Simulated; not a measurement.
**CH4FNOSi: molecular dynamics (part 2 of 2)**

Continued. System: CH4FNOSi. Method: UKS r2SCAN/def2-SVP. The geometry comes from this level: PBE0-D4/def2-TZVP.

Geometry of the input (Å):
```
N  1.6457  0.9385  0.1930
C  1.3780  -0.2671  0.0004
F  2.3624  -1.1375  -0.1079
O  0.2269  -0.9165  -0.1295
Si -1.2795  -0.1875  -0.0701
H  0.8216  1.5256  0.2626
H  -1.3747  0.8261  -1.1481
H  -2.2363  -1.2929  -0.2670
H  -1.4555  0.4650  1.2497
```

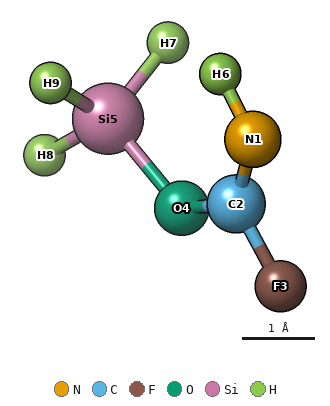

**Figure 1.** The geometry at step 20 of the log (ball-and-stick view, seen at a tilt; atoms are numbered from 1 in the order of the input).

## Trajectory as extended XYZ, continued
```
9
Properties=species:S:1:pos:R:3:forces:R:3 step=10 time_fs=10.0 energy=-15221.39705 temperature=150.9
N     1.6623    0.9537    0.2509   -1.0372  -0.1245  -0.4723
C     1.3765   -0.2610    0.0324    0.8543   0.0986  -0.4091
F     2.3931   -1.1100   -0.1051   -0.3663  -0.1884   0.3359
O     0.2323   -0.9272   -0.1614   -0.0693   0.0513   0.0008
Si   -1.3262   -0.2343   -0.0840    0.2424   1.0869  -0.0805
H     0.8070    1.5194    0.1246    0.3468  -0.0132   0.4618
H    -1.4508    0.7812   -1.2051    0.0238  -0.3770   0.2231
H    -2.3369   -1.3188   -0.2968    0.3142   0.1490   0.3381
H    -1.3285    0.6145    1.1920   -0.3087  -0.6827  -0.3980
9
Properties=species:S:1:pos:R:3:forces:R:3 step=11 time_fs=11.0 energy=-15221.38242 temperature=136.7
N     1.6636    0.9564    0.2555   -1.6312   0.0853  -0.5816
C     1.3782   -0.2618    0.0340    0.7187   0.3621  -0.3903
F     2.3948   -1.1078   -0.1028   -0.3401  -0.2170   0.3335
O     0.2323   -0.9280   -0.1648   -0.0366   0.0891   0.0240
Si   -1.3300   -0.2395   -0.0852    0.2468   1.1110  -0.1751
H     0.7931    1.5349    0.1256    0.9445  -0.4843   0.5365
H    -1.4629    0.7738   -1.2162    0.0413  -0.4385   0.3068
H    -2.3453   -1.3229   -0.2860    0.3432   0.1439   0.3210
H    -1.3383    0.6086    1.1880   -0.2867  -0.6517  -0.3749
9
Properties=species:S:1:pos:R:3:forces:R:3 step=12 time_fs=12.0 energy=-15221.38067 temperature=145.5
N     1.6633    0.9585    0.2592   -1.8612   0.1547  -0.6250
C     1.3809   -0.2620    0.0349    0.5188   0.5265  -0.3755
F     2.3961   -1.1060   -0.1001   -0.2961  -0.2486   0.3227
O     0.2321   -0.9283   -0.1682    0.0234   0.1281   0.0509
Si   -1.3338   -0.2447   -0.0864    0.2822   1.0723  -0.2591
H     0.7864    1.5453    0.1301    1.2043  -0.7195   0.5576
H    -1.4746    0.7609   -1.2245    0.0497  -0.4387   0.3281
H    -2.3523   -1.3249   -0.2718    0.3386   0.0992   0.2923
H    -1.3509    0.5986    1.1809   -0.2597  -0.5740  -0.2920
9
Properties=species:S:1:pos:R:3:forces:R:3 step=13 time_fs=13.0 energy=-15221.40269 temperature=166.3
N     1.6611    0.9605    0.2622   -1.7147   0.0134  -0.6109
C     1.3840   -0.2618    0.0362    0.2724   0.6436  -0.3769
F     2.3970   -1.1037   -0.0976   -0.2391  -0.2926   0.3123
O     0.2312   -0.9285   -0.1714    0.1234   0.1695   0.0855
Si   -1.3379   -0.2499   -0.0875    0.3765   1.0080  -0.3431
H     0.7896    1.5490    0.1359    1.0937  -0.6927   0.5314
H    -1.4855    0.7434   -1.2303    0.0489  -0.3876   0.2948
H    -2.3562   -1.3231   -0.2542    0.2685  -0.0169   0.2483
H    -1.3658    0.5848    1.1705   -0.2297  -0.4445  -0.1415
9
Properties=species:S:1:pos:R:3:forces:R:3 step=14 time_fs=14.0 energy=-15221.43782 temperature=206.1
N     1.6575    0.9623    0.2649   -1.1147  -0.4448  -0.5307
C     1.3868   -0.2615    0.0378    0.0513   0.7456  -0.3853
F     2.3980   -1.1007   -0.0956   -0.1821  -0.3426   0.3018
O     0.2304   -0.9293   -0.1742    0.2183   0.2202   0.1249
Si   -1.3416   -0.2548   -0.0887    0.4957   0.8725  -0.4280
H     0.8056    1.5458    0.1457    0.5134  -0.3316   0.4431
H    -1.4981    0.7196   -1.2347    0.0479  -0.2782   0.2026
H    -2.3587   -1.3188   -0.2347    0.1656  -0.1733   0.2027
H    -1.3824    0.5686    1.1574   -0.1955  -0.2677   0.0689
9
Properties=species:S:1:pos:R:3:forces:R:3 step=15 time_fs=15.0 energy=-15221.44876 temperature=218.1
N     1.6534    0.9636    0.2673   -0.1045  -1.1581  -0.3854
C     1.3889   -0.2604    0.0398   -0.1112   0.7567  -0.4080
F     2.3992   -1.0975   -0.0937   -0.1463  -0.3748   0.2889
O     0.2300   -0.9304   -0.1770    0.2864   0.2822   0.1702
Si   -1.3450   -0.2593   -0.0897    0.6155   0.6527  -0.4930
H     0.8288    1.5372    0.1610   -0.4888   0.3545   0.3028
H    -1.5123    0.6915   -1.2369    0.0422  -0.1204   0.0523
H    -2.3613   -1.3144   -0.2129    0.0657  -0.3292   0.1601
H    -1.3997    0.5516    1.1437   -0.1592  -0.0636   0.3120
9
Properties=species:S:1:pos:R:3:forces:R:3 step=16 time_fs=16.0 energy=-15221.42458 temperature=188.7
N     1.6495    0.9636    0.2694    0.9032  -1.7533  -0.2365
C     1.3904   -0.2585    0.0416   -0.2465   0.6279  -0.4465
F     2.4001   -1.0947   -0.0916   -0.1253  -0.3865   0.2691
O     0.2301   -0.9314   -0.1798    0.3218   0.3464   0.2145
Si   -1.3482   -0.2635   -0.0908    0.7117   0.3889  -0.5176
H     0.8474    1.5296    0.1812   -1.4671   1.0480   0.1828
H    -1.5267    0.6629   -1.2390    0.0301   0.0450  -0.1114
H    -2.3632   -1.3142   -0.1905   -0.0018  -0.4421   0.1233
H    -1.4167    0.5347    1.1335   -0.1261   0.1257   0.5223
9
Properties=species:S:1:pos:R:3:forces:R:3 step=17 time_fs=17.0 energy=-15221.41429 temperature=174.7
N     1.6459    0.9619    0.2711    1.2744  -1.7138  -0.1524
C     1.3913   -0.2560    0.0425   -0.4041   0.3612  -0.4910
F     2.4007   -1.0923   -0.0895   -0.1090  -0.3817   0.2393
O     0.2303   -0.9327   -0.1821    0.3295   0.4078   0.2512
Si   -1.3512   -0.2673   -0.0923    0.7651   0.0958  -0.5002
H     0.8532    1.5322    0.2049   -1.7532   1.2390   0.1513
H    -1.5406    0.6336   -1.2438    0.0141   0.2015  -0.2603
H    -2.3643   -1.3196   -0.1711   -0.0161  -0.4840   0.0995
H    -1.4323    0.5196    1.1272   -0.1007   0.2743   0.6627
9
Properties=species:S:1:pos:R:3:forces:R:3 step=18 time_fs=18.0 energy=-15221.44250 temperature=199.0
N     1.6431    0.9599    0.2725    0.7448  -0.8876  -0.1100
C     1.3916   -0.2528    0.0426   -0.5825   0.0044  -0.5391
F     2.4011   -1.0904   -0.0875   -0.1010  -0.3519   0.2051
O     0.2307   -0.9341   -0.1846    0.3141   0.4723   0.2864
Si   -1.3542   -0.2712   -0.0943    0.7679  -0.1651  -0.4601
H     0.8431    1.5474    0.2300   -1.0928   0.7106   0.1739
H    -1.5532    0.6066   -1.2525   -0.0004   0.3092  -0.3535
H    -2.3664   -1.3294   -0.1535    0.0253  -0.4579   0.0809
H    -1.4484    0.5079    1.1241   -0.0753   0.3660   0.7165
9
Properties=species:S:1:pos:R:3:forces:R:3 step=19 time_fs=19.0 energy=-15221.46732 temperature=212.2
N     1.6412    0.9581    0.2738   -0.1371   0.2334  -0.0324
C     1.3914   -0.2495    0.0422   -0.7223  -0.3476  -0.5767
F     2.4015   -1.0887   -0.0852   -0.1040  -0.3087   0.1697
O     0.2318   -0.9354   -0.1868    0.2429   0.5334   0.3150
Si   -1.3576   -0.2752   -0.0966    0.7117  -0.3189  -0.3685
H     0.8243    1.5690    0.2562   -0.0737  -0.1159   0.1592
H    -1.5653    0.5869   -1.2642   -0.0039   0.3214  -0.3428
H    -2.3698   -1.3442   -0.1325    0.1226  -0.3620   0.0498
H    -1.4671    0.5003    1.1273   -0.0363   0.3650   0.6267
9
Properties=species:S:1:pos:R:3:forces:R:3 step=20 time_fs=20.0 energy=-15221.46513 temperature=170.5
N     1.6390    0.9565    0.2755   -0.8070   1.1493   0.0821
C     1.3902   -0.2467    0.0417   -0.7979  -0.6611  -0.5966
F     2.4019   -1.0872   -0.0827   -0.1197  -0.2638   0.1357
O     0.2329   -0.9368   -0.1886    0.1521   0.5888   0.3342
Si   -1.3608   -0.2788   -0.0988    0.6066  -0.3698  -0.2029
H     0.8064    1.5874    0.2807    0.7072  -0.7671   0.0962
H    -1.5753    0.5741   -1.2777   -0.0001   0.2666  -0.2528
H    -2.3712   -1.3634   -0.1102    0.2437  -0.2183   0.0065
H    -1.4859    0.4967    1.1377    0.0151   0.2754   0.3976
9
Properties=species:S:1:pos:R:3:forces:R:3 step=21 time_fs=21.0 energy=-15221.45070 temperature=183.0
N     1.6361    0.9560    0.2776   -1.1839   1.6457   0.1892
C     1.3885   -0.2448    0.0411   -0.8174  -0.8168  -0.5831
F     2.4019   -1.0856   -0.0804   -0.1315  -0.2262   0.1015
O     0.2337   -0.9385   -0.1902    0.0670   0.6337   0.3477
Si   -1.3637   -0.2824   -0.1012    0.4749  -0.3263  -0.0293
H     0.7926    1.5985    0.3053    1.1470  -1.1429   0.0101
H    -1.5836    0.5660   -1.2938    0.0138   0.1584  -0.0912
H    -2.3705   -1.3839   -0.0881    0.3569  -0.0674  -0.0437
H    -1.5033    0.4954    1.1524    0.0731   0.1418   0.0987
9
Properties=species:S:1:pos:R:3:forces:R:3 step=22 time_fs=22.0 energy=-15221.44064 temperature=150.7
N     1.6329    0.9567    0.2802   -1.2775   1.6903   0.2502
C     1.3861   -0.2441    0.0402   -0.7513  -0.7791  -0.5267
F     2.4019   -1.0845   -0.0784   -0.1601  -0.1866   0.0691
O     0.2343   -0.9396   -0.1918   -0.0218   0.6543   0.3493
Si   -1.3666   -0.2861   -0.1039    0.3405  -0.2410   0.1152
H     0.7874    1.6025    0.3284    1.2497  -1.2468  -0.0684
H    -1.5929    0.5593   -1.3122    0.0365   0.0276   0.1028
H    -2.3695   -1.4033   -0.0654    0.4544   0.0684  -0.0980
H    -1.5182    0.4955    1.1670    0.1297   0.0128  -0.1935
9
Properties=species:S:1:pos:R:3:forces:R:3 step=23 time_fs=23.0 energy=-15221.44642 temperature=128.2
N     1.6297    0.9586    0.2832   -1.0476   1.2785   0.2243
C     1.3831   -0.2439    0.0381   -0.5813  -0.5886  -0.4242
F     2.4023   -1.0838   -0.0770   -0.2249  -0.1328   0.0418
O     0.2347   -0.9396   -0.1937   -0.1030   0.6486   0.3327
Si   -1.3693   -0.2896   -0.1066    0.2214  -0.1368   0.2600
H     0.7934    1.5987    0.3448    0.9757  -1.0453  -0.0991
H    -1.6034    0.5536   -1.3281    0.0620  -0.0834   0.2684
H    -2.3660   -1.4201   -0.0458    0.5166   0.1654  -0.1466
H    -1.5304    0.4961    1.1811    0.1810  -0.1056  -0.4573
9
Properties=species:S:1:pos:R:3:forces:R:3 step=24 time_fs=24.0 energy=-15221.45734 temperature=120.5
N     1.6261    0.9615    0.2863   -0.4316   0.4222   0.1103
C     1.3797   -0.2439    0.0357   -0.3369  -0.3165  -0.3013
F     2.4027   -1.0834   -0.0765   -0.3077  -0.0676   0.0226
O     0.2350   -0.9391   -0.1952   -0.1780   0.6294   0.3091
Si   -1.3715   -0.2933   -0.1089    0.1296  -0.0439   0.3843
H     0.8081    1.5859    0.3547    0.2735  -0.4863  -0.0644
H    -1.6124    0.5496   -1.3392    0.0818  -0.1678   0.3861
H    -2.3592   -1.4357   -0.0299    0.5440   0.2286  -0.1884
H    -1.5417    0.4964    1.1924    0.2253  -0.1981  -0.6583
9
Properties=species:S:1:pos:R:3:forces:R:3 step=25 time_fs=25.0 energy=-15221.44453 temperature=103.4
N     1.6220    0.9647    0.2895    0.5115  -0.6799  -0.0531
C     1.3761   -0.2433    0.0333   -0.0656  -0.0875  -0.1825
F     2.4032   -1.0826   -0.0764   -0.4024   0.0067   0.0064
O     0.2353   -0.9385   -0.1964   -0.2440   0.6075   0.2877
Si   -1.3734   -0.2968   -0.1109    0.0873   0.0163   0.4714
H     0.8260    1.5684    0.3620   -0.7685   0.3469   0.0214
H    -1.6165    0.5458   -1.3461    0.0839  -0.2196   0.4440
H    -2.3506   -1.4487   -0.0161    0.5419   0.2614  -0.2247
H    -1.5507    0.4974    1.1969    0.2559  -0.2517  -0.7706
9
Properties=species:S:1:pos:R:3:forces:R:3 step=26 time_fs=26.0 energy=-15221.41474 temperature=85.1
N     1.6182    0.9674    0.2930    1.3086  -1.5562  -0.2005
C     1.3726   -0.2421    0.0307    0.1600   0.0361  -0.0757
F     2.4037   -1.0816   -0.0760   -0.4880   0.0804  -0.0146
O     0.2354   -0.9381   -0.1977   -0.2844   0.5970   0.2703
Si   -1.3752   -0.3002   -0.1129    0.1226   0.0946   0.5053
H     0.8360    1.5538    0.3709   -1.6449   1.0436   0.1050
H    -1.6182    0.5418   -1.3506    0.0762  -0.2487   0.4640
H    -2.3380   -1.4576   -0.0056    0.4794   0.2256  -0.2467
H    -1.5568    0.4990    1.1949    0.2705  -0.2725  -0.8071
9
Properties=species:S:1:pos:R:3:forces:R:3 step=27 time_fs=27.0 energy=-15221.42164 temperature=91.1
N     1.6151    0.9691    0.2972    1.3665  -1.6983  -0.2504
C     1.3699   -0.2403    0.0284    0.2923   0.0262   0.0002
F     2.4039   -1.0809   -0.0758   -0.5538   0.1554  -0.0337
O     0.2354   -0.9377   -0.1992   -0.2897   0.6015   0.2560
Si   -1.3766   -0.3033   -0.1146    0.2598   0.1723   0.4657
H     0.8293    1.5469    0.3806   -1.7341   1.1230   0.1153
H    -1.6200    0.5356   -1.3523    0.0610  -0.2420   0.4418
H    -2.3188   -1.4618    0.0012    0.3331   0.0914  -0.2518
H    -1.5596    0.4959    1.1869    0.2648  -0.2295  -0.7431
9
Properties=species:S:1:pos:R:3:forces:R:3 step=28 time_fs=28.0 energy=-15221.46708 temperature=129.8
N     1.6128    0.9695    0.3013    0.6023  -1.0361  -0.1696
C     1.3677   -0.2380    0.0258    0.3453  -0.1408   0.0457
F     2.4046   -1.0807   -0.0757   -0.6210   0.2391  -0.0520
O     0.2352   -0.9368   -0.2007   -0.2634   0.6019   0.2387
Si   -1.3779   -0.3062   -0.1158    0.5093   0.2206   0.3771
H     0.8061    1.5493    0.3905   -0.9425   0.5435   0.0252
H    -1.6203    0.5250   -1.3496    0.0270  -0.1727   0.3412
H    -2.2957   -1.4607    0.0059    0.1083  -0.1480  -0.2416
H    -1.5585    0.4867    1.1732    0.2346  -0.1075  -0.5647
9
Properties=species:S:1:pos:R:3:forces:R:3 step=29 time_fs=29.0 energy=-15221.48663 temperature=136.8
N     1.6117    0.9695    0.3051   -0.4802  -0.1331  -0.0366
C     1.3665   -0.2361    0.0229    0.3187  -0.2890   0.1012
F     2.4052   -1.0806   -0.0748   -0.6632   0.3016  -0.0778
O     0.2345   -0.9355   -0.2015   -0.1989   0.5915   0.2182
Si   -1.3792   -0.3088   -0.1167    0.8007   0.2098   0.2685
H     0.7737    1.5575    0.4020    0.1952  -0.2738  -0.1177
H    -1.6179    0.5105   -1.3451   -0.0252  -0.0561   0.1834
H    -2.2722   -1.4599    0.0076   -0.1306  -0.4092  -0.2193
H    -1.5539    0.4751    1.1570    0.1835   0.0582  -0.3199
9
Properties=species:S:1:pos:R:3:forces:R:3 step=30 time_fs=30.0 energy=-15221.45962 temperature=128.9
N     1.6110    0.9696    0.3089   -1.3145   0.5068   0.0681
C     1.3653   -0.2349    0.0202    0.2811  -0.3747   0.1662
F     2.4054   -1.0808   -0.0734   -0.6913   0.3507  -0.1052
O     0.2336   -0.9342   -0.2023   -0.1135   0.5833   0.1987
Si   -1.3803   -0.3111   -0.1173    1.0529   0.0579   0.1123
H     0.7439    1.5650    0.4138    1.0743  -0.8801  -0.2425
H    -1.6142    0.4955   -1.3393   -0.0863   0.0824  -0.0036
H    -2.2488   -1.4657    0.0049   -0.3148  -0.5909  -0.1936
H    -1.5463    0.4613    1.1390    0.1121   0.2646  -0.0004
```

## Results in brief

| quantity | value |
| --- | --- |
| outcome | finished |
| mean temperature over the second half | 151 K |
| trajectory | 30 steps, 30 fs |
| ensemble | nvt_langevin |
| temperature in the input | 300 K |
| time step | 1 fs |
| potential energy (last step) | −15221.4596 eV |
| SCF solution under orbital rotations (last step) | stable |
| largest force (length of the vector) (last step) | 1.410 eV/Å |
| dipole moment (last step) | 4.05 D |
| hardware | 2 threads of Intel Xeon, 15 GiB of memory available, shared host |
| wall time | 2.4 min (CPU time 4.7 min) |
| peak memory | 0.41 GiB |

So short a trajectory is not equilibrated. The logged temperature at the start can lie below the typed one, since it is counted over all degrees of freedom. The mean temperature stays far from the 300 K of the thermostat over the second half: the run isn't equilibrated.
